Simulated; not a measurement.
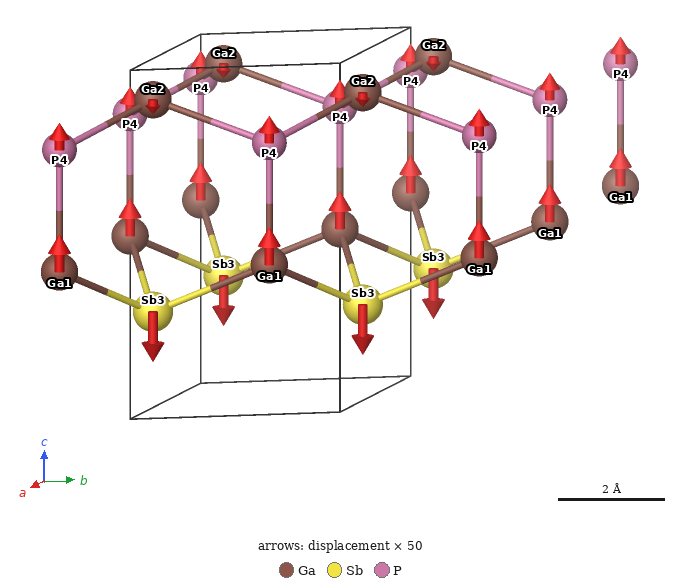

This is a relaxation of crystalline Ga2SbP (a generated structure, set up in P3m1). The starting structure is drawn; red arrows show the displacements (the part carried along by the change of the cell is left out), magnified 50 times.

The picture is a ball-and-stick view of the cell of the calculation, repeated 2 × 2 × 1 with one cell outlined, seen slightly off an axis.

Case: relaxed at 10 GPa.

Computed with DFT PBE, scalar-relativistic, plane waves, PAW.

Input file:
```yaml
crystal:
  lattice:
    - [4.0604864747, 0.0, 0.0]
    - [-2.0302432374, 3.5164844389, 0.0]
    - [0.0, 0.0, 6.7420984704]
  atoms:
    - { symbol: Ga, position: [0.0, 0.0, 0.5253567552] }
    - { symbol: Ga, position: [0.6666666667, 0.3333333333, -0.0224741235] }
    - { symbol: Sb, position: [0.6666666667, 0.3333333333, 0.3699919762] }
    - { symbol: P, position: [0.0, 0.0, 0.8751253919] }
basis:
  ecutwfc: 420
kpoints:
  mp_grid: { grid: [12, 12, 6] }
hamiltonian:
  xc: pbe
scf:
  occupations: { method: fermi_dirac, width: 0.15 }
output:
  forces: true
  stress: true
  eigenvalues: true
relax:
  adjacent_minimum: "off"
  f_tol: 0.001
  max_steps: 60
  cell: { stress_tol: 0.02, p_target: 10.0 }
```

Command:
```bash
dft run input.yaml --threads 2 --pin off --max-ram 6144MiB --backend cpu --events-out ev --progress --plain --runs-dir out
```

> Describe the change and its energy.

The atom that moves furthest relative to the cell is Sb3 (0.020 Å along −c). By element the largest moves are Sb 0.020 Å, Ga 0.015 Å, P 0.011 Å. The drawn cell changes as follows: a = b 4.060 → 3.938 Å (−3.0 %), c 6.742 → 6.581 Å (−2.4 %); the volume changes by −8.2 %. Among the contacts that change: Ga2–P4 2.444 → 2.367 Å, Ga2–Sb3 2.646 → 2.569 Å, Ga1–Sb3 2.568 → 2.507 Å, Ga1–P4 2.358 → 2.298 Å. The space group stays P3m1 (No. 156). The energy rises by 76.9 meV per atom in 5 accepted moves (7 points after the start). With the target pressure of 10 GPa, the enthalpy E + pV changes by −46.2 meV per atom. Largest force component: 0.00028 eV/Å at the start, 0.0004 eV/Å at the end. Pressure: 3.00 GPa at the start and 10.00 GPa at the end. The SCF was repeated twice at an unchanged geometry on a basis and grid sized afresh for the cell, which shifted the energy by 0.5 meV per atom at most. The run took 110 s on 2 threads of Oxide Virtual Turin-like Processor (Zen 5), on a shared host, peak memory 0.58 GiB.
